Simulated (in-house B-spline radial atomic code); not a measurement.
The Am²⁷⁺ ion; electrons: 2s2 2p6 3s2 3p6 3d10 4s2 4p6 4d10 4f14 5s2 5p6 5d2 (open shells shared over both j by 2j + 1). Computed with an in-house B-spline radial code: Dirac-Hartree-Fock, average of configuration, Fermi nucleus, basis-set limit.

```
Z = 95
electrons = 68.0
configuration = 2s2 2p6 3s2 3p6 3d10 4s2 4p6 4d10 4f14 5s2 5p6 5d2
hamiltonian = dirac
method = hf
spin_polarised = False
nucleus = fermi
rms_radius = 5.9048
mass_number = 243
atomic_mass = 243.061379889
speed_of_light = 137.035999084
```

Wanted: the electron density ρ(r) on a logarithmic scale.

The density falls from 1.2×10⁶ electrons/bohr³ at the inner end (r = 0.00021 bohr) to 0.001 at r = 1.52 bohr, a common measure of the size of an atom or ion. The steps in the slope mark the shells; the radial density has its minima at 0.069 and 0.19 bohr.

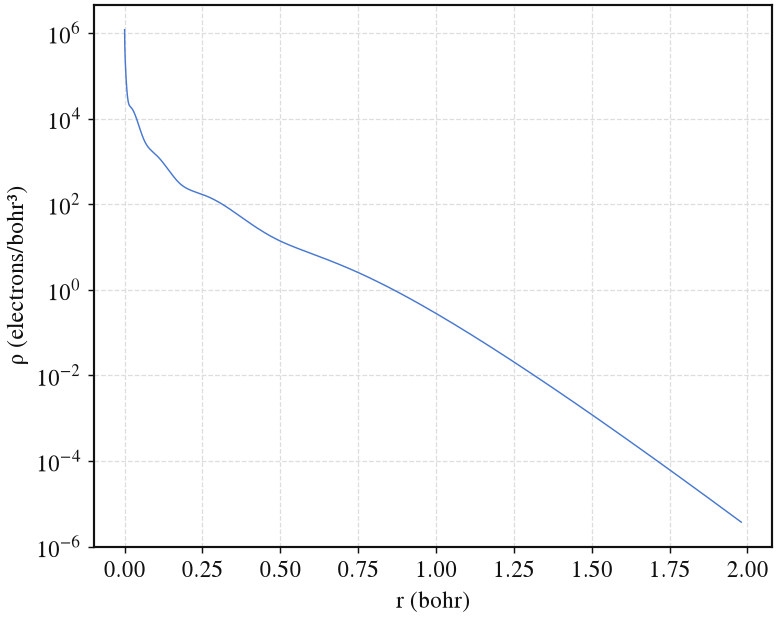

Timing: the calculation behind this took 0.81 s of wall time on one thread (processor not recorded).
